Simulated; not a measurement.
## Run report: AlSiH$_{3}$Cl$_{2}$O, molecular dynamics (part 1 of 2)

System: AlSiH$_{3}$Cl$_{2}$O.
Method: RHF/def2-SVP.

One setting was made poor on purpose. It belongs to a series of runs on one base structure; here: dynamics from the start. Figures and captions count atoms from 1; the log counts them from 0 in places.

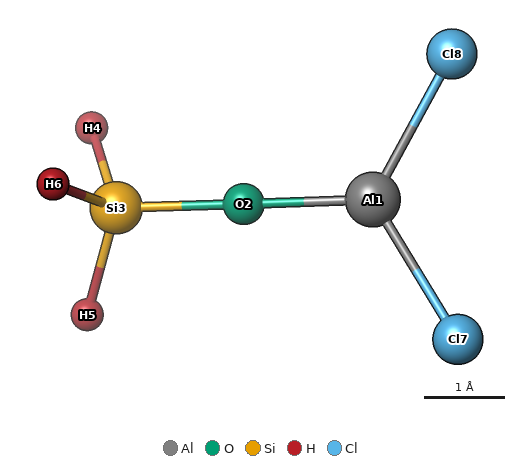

The input geometry (ball-and-stick view, seen at a tilt; atoms are numbered from 1 in the order of the input). Sticks mark near contacts. Bond lengths as drawn: Al–Cl 2.08 to 2.09 Å, Al–O 1.66 Å, H–Si 1.48 Å and O–Si 1.64 Å.

Results in brief

```json
{"quantity": "outcome", "value": "finished"}
{"quantity": "mean temperature over the second half", "value": "232 K"}
{"quantity": "trajectory", "value": "40 steps, 80 fs"}
{"quantity": "ensemble", "value": "nvt_langevin"}
{"quantity": "temperature in the input", "value": "300.0 K"}
{"quantity": "time step", "value": "2.0 fs"}
{"quantity": "potential energy (last step)", "value": "−41529.9313 eV"}
{"quantity": "mean-field energy (last step)", "value": "−41529.9313 eV"}
{"quantity": "largest force (length of the vector) (last step)", "value": "1.436 eV/Å"}
{"quantity": "hardware", "value": "2 threads of Arm Neoverse V2, 24 GiB of memory available, shared host"}
{"quantity": "wall time", "value": "40 s (CPU time 77 s)"}
{"quantity": "peak memory", "value": "0.2 GiB"}
```

Remarks

A deliberately poor setting: time step. So short a trajectory is not equilibrated. The logged temperature at the start can lie below the typed one, since it is counted over all degrees of freedom.

The input
```yaml
crystal:
  periodic: [false, false, false]
  atoms:
    - { symbol: Al, position_ang: [-0.141335, -0.008551, -0.221108] }
    - { symbol: O, position_ang: [-0.750751, -0.231664, 1.311089] }
    - { symbol: Si, position_ang: [-1.360718, -0.451763, 2.820322] }
    - { symbol: H, position_ang: [-2.515387, -1.374856, 2.765092] }
    - { symbol: H, position_ang: [-0.323247, -1.028041, 3.703619] }
    - { symbol: H, position_ang: [-1.802793, 0.847001, 3.373854] }
    - { symbol: Cl, position_ang: [1.917147, 0.092693, -0.536634] }
    - { symbol: Cl, position_ang: [-1.425916, 0.174481, -1.853233] }
basis:
  gaussian: { orbitals: def2-SVP }
hamiltonian:
  xc: hf
md:
  timestep: 2.0
  n_steps: 40
  ensemble: nvt_langevin
  temperature: 300.0
  initial_velocities: maxwell_boltzmann
  seed: 499776
  friction: 0.05
```

Run as:
```bash
dft run input.yaml --threads 2 --pin off --max-ram 3072MiB --backend cpu --events-out ev --progress --plain --runs-dir out
```

Output
```
Engine: dft, aarch64-unknown-linux-gnu
Functional definition: HF
  exchange = exact_x
  correlation = 0
982 factors; integrals over basis functions are off by at most 3.6e-4 eV
mean field evaluation 1: about -41527.0882 eV, gradient 3.7e1 eV
mean field evaluation 2: about -41527.0924 eV, gradient 3.7e1 eV
mean field evaluation 4: about -41530.0593 eV, gradient 2.8e0 eV
mean field evaluation 8: about -41530.0876 eV, gradient 8.5e-5 eV
mean field -41530.08757892 eV, -1526.2025684211 hartree, gradient 1.2e-5 eV, S^2 0.000000; 0 other end points of the search recorded, 0 dependent functions left out
the calculation of the forces begins
reference -41530.08757892 eV, -1526.2025684211 hartree; 36, 36 occupied and 65, 65 virtual orbitals, 982 factors
md step     0: t =     0.00 fs  T =   262.5 K  F+E_penalty+E_count = -41530.08757892 eV  E_kin = 0.271446 eV  (26 SCF iters)
these checks for a lower state are left out or cut short: starts, cluster_reference, orbital_swaps, neighbouring_geometries, increment
982 factors; integrals over basis functions are off by at most 3.4e-4 eV
mean field evaluation 16: about -41530.0568 eV, gradient 8.3e-5 eV
mean field -41530.05678199 eV, -1526.2014366547 hartree, gradient 8.3e-5 eV, S^2 0.000000; 0 other end points of the search recorded, 0 dependent functions left out
[... from here on the field's lines of each further geometry are left out, up to the last ...]
md step     1: t =     2.00 fs  T =   249.5 K  F+E_penalty+E_count = -41530.05678199 eV  E_kin = 0.258035 eV  (22 SCF iters)
md step     2: t =     4.00 fs  T =   201.9 K  F+E_penalty+E_count = -41530.01865951 eV  E_kin = 0.208741 eV  (22 SCF iters)
md step     3: t =     6.00 fs  T =   147.5 K  F+E_penalty+E_count = -41529.98074951 eV  E_kin = 0.152475 eV  (22 SCF iters)
md step     4: t =     8.00 fs  T =   203.7 K  F+E_penalty+E_count = -41529.93589705 eV  E_kin = 0.210630 eV  (22 SCF iters)
md step     5: t =    10.00 fs  T =   105.2 K  F+E_penalty+E_count = -41529.91616526 eV  E_kin = 0.108795 eV  (23 SCF iters)
md step     6: t =    12.00 fs  T =   142.3 K  F+E_penalty+E_count = -41529.94454984 eV  E_kin = 0.147100 eV  (22 SCF iters)
md step     7: t =    14.00 fs  T =   199.1 K  F+E_penalty+E_count = -41529.98758501 eV  E_kin = 0.205900 eV  (22 SCF iters)
md step     8: t =    16.00 fs  T =   228.1 K  F+E_penalty+E_count = -41529.98938007 eV  E_kin = 0.235833 eV  (22 SCF iters)
md step     9: t =    18.00 fs  T =   203.2 K  F+E_penalty+E_count = -41529.98051492 eV  E_kin = 0.210100 eV  (22 SCF iters)
md step    10: t =    20.00 fs  T =   216.0 K  F+E_penalty+E_count = -41529.99492454 eV  E_kin = 0.223347 eV  (22 SCF iters)
md step    11: t =    22.00 fs  T =   218.4 K  F+E_penalty+E_count = -41529.97798717 eV  E_kin = 0.225834 eV  (22 SCF iters)
md step    12: t =    24.00 fs  T =   211.7 K  F+E_penalty+E_count = -41529.93214865 eV  E_kin = 0.218919 eV  (22 SCF iters)
md step    13: t =    26.00 fs  T =   243.2 K  F+E_penalty+E_count = -41529.90545041 eV  E_kin = 0.251502 eV  (22 SCF iters)
md step    14: t =    28.00 fs  T =   278.6 K  F+E_penalty+E_count = -41529.90211275 eV  E_kin = 0.288131 eV  (22 SCF iters)
md step    15: t =    30.00 fs  T =   209.7 K  F+E_penalty+E_count = -41529.88464438 eV  E_kin = 0.216881 eV  (22 SCF iters)
md step    16: t =    32.00 fs  T =   207.9 K  F+E_penalty+E_count = -41529.86637161 eV  E_kin = 0.214988 eV  (22 SCF iters)
md step    17: t =    34.00 fs  T =   162.0 K  F+E_penalty+E_count = -41529.89020087 eV  E_kin = 0.167534 eV  (22 SCF iters)
md step    18: t =    36.00 fs  T =   180.6 K  F+E_penalty+E_count = -41529.91561509 eV  E_kin = 0.186770 eV  (22 SCF iters)
md step    19: t =    38.00 fs  T =   145.3 K  F+E_penalty+E_count = -41529.93642608 eV  E_kin = 0.150223 eV  (22 SCF iters)
md step    20: t =    40.00 fs  T =   218.6 K  F+E_penalty+E_count = -41529.96013424 eV  E_kin = 0.226031 eV  (22 SCF iters)
md step    21: t =    42.00 fs  T =   226.2 K  F+E_penalty+E_count = -41529.96384757 eV  E_kin = 0.233888 eV  (22 SCF iters)
md step    22: t =    44.00 fs  T =   248.8 K  F+E_penalty+E_count = -41529.95112887 eV  E_kin = 0.257274 eV  (22 SCF iters)
md step    23: t =    46.00 fs  T =   176.7 K  F+E_penalty+E_count = -41529.91596744 eV  E_kin = 0.182739 eV  (27 SCF iters)
md step    24: t =    48.00 fs  T =   139.5 K  F+E_penalty+E_count = -41529.88165374 eV  E_kin = 0.144279 eV  (22 SCF iters)
md step    25: t =    50.00 fs  T =   144.5 K  F+E_penalty+E_count = -41529.86327029 eV  E_kin = 0.149445 eV  (23 SCF iters)
md step    26: t =    52.00 fs  T =   157.0 K  F+E_penalty+E_count = -41529.86650885 eV  E_kin = 0.162332 eV  (23 SCF iters)
md step    27: t =    54.00 fs  T =   192.1 K  F+E_penalty+E_count = -41529.89400174 eV  E_kin = 0.198632 eV  (23 SCF iters)
md step    28: t =    56.00 fs  T =   311.9 K  F+E_penalty+E_count = -41529.92622219 eV  E_kin = 0.322517 eV  (22 SCF iters)
md step    29: t =    58.00 fs  T =   279.0 K  F+E_penalty+E_count = -41529.90151447 eV  E_kin = 0.288478 eV  (22 SCF iters)
md step    30: t =    60.00 fs  T =   219.3 K  F+E_penalty+E_count = -41529.89049632 eV  E_kin = 0.226797 eV  (22 SCF iters)
md step    31: t =    62.00 fs  T =   268.8 K  F+E_penalty+E_count = -41529.93101472 eV  E_kin = 0.277956 eV  (22 SCF iters)
md step    32: t =    64.00 fs  T =   278.7 K  F+E_penalty+E_count = -41529.93665208 eV  E_kin = 0.288230 eV  (22 SCF iters)
md step    33: t =    66.00 fs  T =   279.9 K  F+E_penalty+E_count = -41529.87544062 eV  E_kin = 0.289462 eV  (22 SCF iters)
md step    34: t =    68.00 fs  T =   249.4 K  F+E_penalty+E_count = -41529.89185755 eV  E_kin = 0.257897 eV  (22 SCF iters)
md step    35: t =    70.00 fs  T =   251.0 K  F+E_penalty+E_count = -41529.93666467 eV  E_kin = 0.259573 eV  (22 SCF iters)
md step    36: t =    72.00 fs  T =   244.3 K  F+E_penalty+E_count = -41529.92995857 eV  E_kin = 0.252617 eV  (22 SCF iters)
md step    37: t =    74.00 fs  T =   221.2 K  F+E_penalty+E_count = -41529.90846376 eV  E_kin = 0.228720 eV  (22 SCF iters)
md step    38: t =    76.00 fs  T =   293.4 K  F+E_penalty+E_count = -41529.92090807 eV  E_kin = 0.303443 eV  (22 SCF iters)
md step    39: t =    78.00 fs  T =   263.4 K  F+E_penalty+E_count = -41529.92109447 eV  E_kin = 0.272406 eV  (22 SCF iters)
the calculation of the forces begins
reference -41529.93126660 eV, -1526.1968240490 hartree; 36, 36 occupied and 65, 65 virtual orbitals, 982 factors
982 factors; integrals over basis functions are off by at most 3.8e-4 eV
mean field -41529.93126660 eV, -1526.1968240490 hartree, gradient 8.6e-5 eV, S^2 0.000000; 1 other end points of the search recorded, 0 dependent functions left out
the calculation of the forces begins
reference -41529.93126660 eV, -1526.1968240490 hartree; 36, 36 occupied and 65, 65 virtual orbitals, 982 factors
md step    40: t =    80.00 fs  T =   218.7 K  F+E_penalty+E_count = -41529.93126660 eV  E_kin = 0.226178 eV  (27 SCF iters)
```

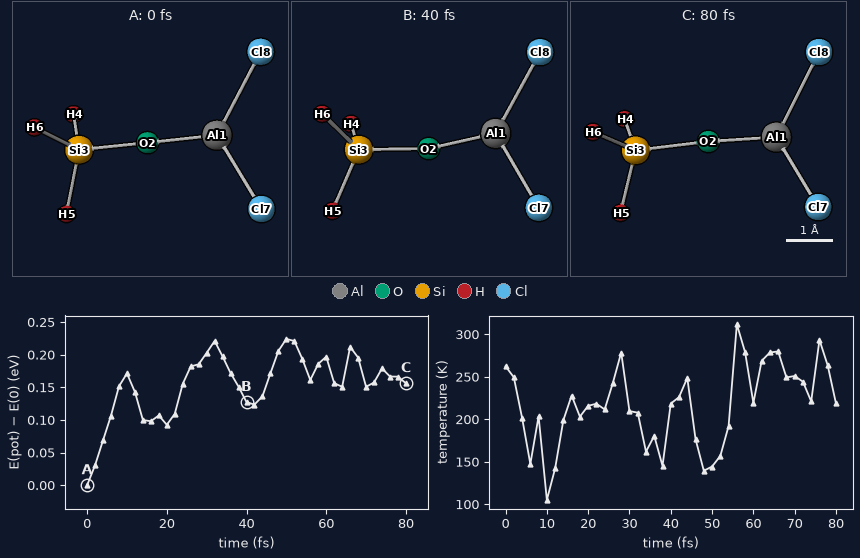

Frames of the molecular dynamics (ball-and-stick, seen at a tilt) above the curves, on which the letters mark them. The trajectory kept here has 41 frames over 80 fs. The temperature starts at 262 K, ranges from 105 to 312 K and averages 232 K over the second half. The potential energy ends 0.156 eV above its first value. After an unweighted best fit of the last frame on the first, the root-mean-square displacement is 0.11 Å, and O2 has moved furthest (0.20 Å).

```
Total energy: -41529.93126660 eV, -1526.1968240490 hartree
Atom 0 at    -0.091343    -0.096023    -0.246172 Å, force    -1.121077     0.347376    -0.536002 eV/Å
Atom 1 at    -0.824633    -0.381966     1.209569 Å, force    -0.341292     0.038850     1.394511 eV/Å
Atom 2 at    -1.402206    -0.423044     2.780856 Å, force     0.148057     0.878258    -0.696992 eV/Å
Atom 3 at    -2.587192    -1.283733     2.819913 Å, force    -0.357857     0.114837    -0.036521 eV/Å
Atom 4 at    -0.441204    -0.995567     3.689153 Å, force     0.716663    -0.462433     0.326730 eV/Å
Atom 5 at    -1.622176     0.974349     3.358396 Å, force    -0.167741    -0.703795    -0.654583 eV/Å
Atom 6 at     1.926771     0.020408    -0.510059 Å, force     0.951638    -0.059396    -0.027555 eV/Å
Atom 7 at    -1.308407     0.365513    -1.905293 Å, force     0.171609    -0.153696     0.230412 eV/Å
Dipole moment:    -0.044088    -0.123045     0.307721 e Å
```

Trajectory as extended XYZ (Å, eV, eV/Å), 41 frames, from step=0 to step=40
```
8
Properties=species:S:1:pos:R:3:forces:R:3 step=0 time_fs=0.0 energy=-41530.08758 temperature=262.5
Al   -0.1413   -0.0086   -0.2211   -0.0013   0.0000   0.0029
O    -0.7508   -0.2317    1.3111   -0.0022  -0.0020   0.0062
Si   -1.3607   -0.4518    2.8203    0.0034   0.0010  -0.0053
H    -2.5154   -1.3749    2.7651    0.0030  -0.0010  -0.0012
H    -0.3232   -1.0280    3.7036   -0.0032   0.0014  -0.0054
H    -1.8028    0.8470    3.3739    0.0019   0.0012  -0.0014
Cl    1.9171    0.0927   -0.5366   -0.0013  -0.0004   0.0023
Cl   -1.4259    0.1745   -1.8532   -0.0003  -0.0003   0.0017
8
Properties=species:S:1:pos:R:3:forces:R:3 step=1 time_fs=2.0 energy=-41530.05678 temperature=249.5
Al   -0.1401   -0.0044   -0.2327   -0.1728  -0.1186   0.5758
O    -0.7486   -0.2435    1.3147    0.0927  -0.0052  -0.4951
Si   -1.3601   -0.4513    2.8203   -0.0454  -0.2847   0.0826
H    -2.5055   -1.3989    2.8366    0.0769   0.1298  -0.1784
H    -0.3451   -0.9715    3.7371    0.3372  -0.2440   0.0851
H    -1.7650    0.8317    3.3750   -0.3042   0.4880   0.0590
Cl    1.9142    0.0907   -0.5353    0.0962   0.0146  -0.0273
Cl   -1.4280    0.1791   -1.8517   -0.0807   0.0201  -0.1016
8
Properties=species:S:1:pos:R:3:forces:R:3 step=2 time_fs=4.0 energy=-41530.01866 temperature=201.9
Al   -0.1380    0.0023   -0.2451   -0.3279  -0.2424   1.0938
O    -0.7439   -0.2552    1.3158    0.1668  -0.0042  -0.8494
Si   -1.3590   -0.4538    2.8184   -0.0751   0.1573   0.4092
H    -2.4958   -1.4070    2.8838    0.0480   0.1199  -0.2937
H    -0.3554   -0.9262    3.7677    0.4572  -0.3570   0.0619
H    -1.7526    0.8481    3.3767   -0.3196   0.2470  -0.1338
Cl    1.9115    0.0879   -0.5336    0.2184   0.0340  -0.0658
Cl   -1.4325    0.1829   -1.8479   -0.1677   0.0455  -0.2223
8
Properties=species:S:1:pos:R:3:forces:R:3 step=3 time_fs=6.0 energy=-41529.98075 temperature=147.5
Al   -0.1370    0.0107   -0.2547   -0.3727  -0.3462   1.4281
O    -0.7390   -0.2653    1.3148    0.1689   0.0208  -0.9919
Si   -1.3587   -0.4579    2.8155    0.0598   0.9283   0.9443
H    -2.4859   -1.4072    2.9101   -0.0383  -0.0049  -0.3464
H    -0.3442   -0.8880    3.7930    0.2847  -0.3304  -0.1478
H    -1.7717    0.8776    3.3889   -0.1353  -0.3899  -0.4721
Cl    1.9107    0.0835   -0.5333    0.2755   0.0515  -0.0903
Cl   -1.4370    0.1863   -1.8444   -0.2426   0.0707  -0.3240
8
Properties=species:S:1:pos:R:3:forces:R:3 step=4 time_fs=8.0 energy=-41529.93590 temperature=203.7
Al   -0.1404    0.0186   -0.2639   -0.2989  -0.4379   1.7186
O    -0.7363   -0.2726    1.3133    0.1683   0.0762  -1.1543
Si   -1.3611   -0.4599    2.8107    0.2763   1.1969   1.4573
H    -2.4859   -1.4139    2.9173    0.0529  -0.0196  -0.3462
H    -0.3121   -0.8523    3.8097   -0.1268  -0.2382  -0.4788
H    -1.8057    0.8918    3.3910    0.0067  -0.7380  -0.6516
Cl    1.9093    0.0784   -0.5346    0.2594   0.0645  -0.1025
Cl   -1.4417    0.1910   -1.8423   -0.3379   0.0962  -0.4425
8
Properties=species:S:1:pos:R:3:forces:R:3 step=5 time_fs=10.0 energy=-41529.91617 temperature=105.2
Al   -0.1439    0.0238   -0.2718   -0.2899  -0.4946   1.9024
O    -0.7337   -0.2767    1.3094    0.1451   0.1170  -1.2107
Si   -1.3636   -0.4593    2.8052    0.5163   1.2088   1.6132
H    -2.4770   -1.4219    2.9136    0.0410  -0.0812  -0.3256
H    -0.2885   -0.8315    3.8137   -0.4036  -0.1532  -0.6624
H    -1.8397    0.8903    3.3746    0.0784  -0.7859  -0.6546
Cl    1.9038    0.0750   -0.5348    0.3259   0.0750  -0.1269
Cl   -1.4457    0.1970   -1.8422   -0.4132   0.1141  -0.5355
8
Properties=species:S:1:pos:R:3:forces:R:3 step=6 time_fs=12.0 energy=-41529.94455 temperature=142.3
Al   -0.1445    0.0261   -0.2749   -0.3668  -0.5076   1.8598
O    -0.7288   -0.2799    1.3027    0.0271   0.1075  -1.0394
Si   -1.3669   -0.4574    2.8005    0.8874   1.1268   1.2648
H    -2.4534   -1.4253    2.9151   -0.2389  -0.2930  -0.3197
H    -0.2872   -0.8323    3.7964   -0.3681  -0.1009  -0.5626
H    -1.8537    0.8778    3.3406    0.0169  -0.5389  -0.4931
Cl    1.8972    0.0716   -0.5354    0.4689   0.0843  -0.1579
Cl   -1.4468    0.2036   -1.8439   -0.4264   0.1217  -0.5519
8
Properties=species:S:1:pos:R:3:forces:R:3 step=7 time_fs=14.0 energy=-41529.98759 temperature=199.1
Al   -0.1446    0.0267   -0.2760   -0.4092  -0.5143   1.7485
O    -0.7208   -0.2851    1.2964   -0.1153   0.0789  -0.8276
Si   -1.3701   -0.4530    2.7973    0.8457   0.4301   0.5300
H    -2.4517   -1.4370    2.9183   -0.1579  -0.1840  -0.3366
H    -0.2964   -0.8392    3.7625   -0.1396  -0.0965  -0.2390
H    -1.8613    0.8555    3.2816   -0.1802   0.0652  -0.1452
Cl    1.8927    0.0656   -0.5371    0.5834   0.0925  -0.1835
Cl   -1.4448    0.2117   -1.8469   -0.4267   0.1281  -0.5466
8
Properties=species:S:1:pos:R:3:forces:R:3 step=8 time_fs=16.0 energy=-41529.98938 temperature=228.1
Al   -0.1421    0.0272   -0.2762   -0.5390  -0.5185   1.5894
O    -0.7132   -0.2921    1.2889   -0.2176   0.1025  -0.5825
Si   -1.3712   -0.4457    2.7945    0.3833  -0.4970  -0.4003
H    -2.4574   -1.4618    2.8978    0.1434   0.1469  -0.3026
H    -0.3132   -0.8422    3.7232    0.2586  -0.1536   0.2445
H    -1.8791    0.8356    3.2244   -0.3880   0.6856   0.1780
Cl    1.8883    0.0596   -0.5363    0.7565   0.1023  -0.2168
Cl   -1.4411    0.2202   -1.8512   -0.3971   0.1318  -0.5095
8
Properties=species:S:1:pos:R:3:forces:R:3 step=9 time_fs=18.0 energy=-41529.98052 temperature=203.2
Al   -0.1394    0.0263   -0.2735   -0.6503  -0.4703   1.2265
O    -0.7084   -0.2975    1.2774   -0.3895   0.1025  -0.0712
Si   -1.3747   -0.4391    2.7911    0.0170  -0.6698  -1.2190
H    -2.4581   -1.4718    2.8579    0.2308   0.2487  -0.1935
H    -0.3229   -0.8396    3.6877    0.5682  -0.2067   0.6545
H    -1.9131    0.8372    3.1801   -0.3698   0.7581   0.2891
Cl    1.8843    0.0544   -0.5341    0.9281   0.1089  -0.2471
Cl   -1.4372    0.2281   -1.8558   -0.3345   0.1287  -0.4394
8
Properties=species:S:1:pos:R:3:forces:R:3 step=10 time_fs=20.0 energy=-41529.99492 temperature=216.0
Al   -0.1386    0.0258   -0.2693   -0.5880  -0.3870   0.7591
O    -0.7047   -0.3011    1.2650   -0.6455   0.0428   0.6291
Si   -1.3820   -0.4366    2.7885    0.1432  -0.0483  -1.5754
H    -2.4572   -1.4558    2.8168    0.0593   0.0157  -0.0677
H    -0.3125   -0.8339    3.6708    0.4233  -0.1342   0.6710
H    -1.9590    0.8594    3.1471   -0.0858   0.2749   0.2270
Cl    1.8835    0.0504   -0.5335    0.9827   0.1110  -0.2581
Cl   -1.4315    0.2363   -1.8607   -0.2892   0.1252  -0.3851
8
Properties=species:S:1:pos:R:3:forces:R:3 step=11 time_fs=22.0 energy=-41529.97799 temperature=218.4
Al   -0.1389    0.0261   -0.2686   -0.4809  -0.3602   0.5762
O    -0.7009   -0.3087    1.2581   -0.7707   0.0532   0.9922
Si   -1.3879   -0.4374    2.7860    0.8683   0.6612  -1.4480
H    -2.4438   -1.4255    2.7823   -0.4196  -0.5520   0.0269
H    -0.2878   -0.8373    3.6776   -0.1050   0.0821   0.3332
H    -2.0128    0.8704    3.1243    0.2338  -0.1284   0.1706
Cl    1.8842    0.0455   -0.5343    0.9805   0.1128  -0.2579
Cl   -1.4229    0.2457   -1.8654   -0.3063   0.1314  -0.3931
8
Properties=species:S:1:pos:R:3:forces:R:3 step=12 time_fs=24.0 energy=-41529.93215 temperature=211.7
Al   -0.1391    0.0232   -0.2718   -0.5013  -0.4078   0.7784
O    -0.6999   -0.3212    1.2600   -0.6270   0.1592   0.7843
Si   -1.3898   -0.4376    2.7847    1.3845   0.7886  -1.0623
H    -2.4462   -1.4007    2.7530   -0.6330  -0.9026   0.1033
H    -0.2642   -0.8416    3.7098   -0.6993   0.3033  -0.1329
H    -2.0599    0.8624    3.1033    0.4311  -0.1887   0.1904
Cl    1.8845    0.0401   -0.5340    0.9803   0.1121  -0.2542
Cl   -1.4149    0.2546   -1.8710   -0.3353   0.1357  -0.4070
```
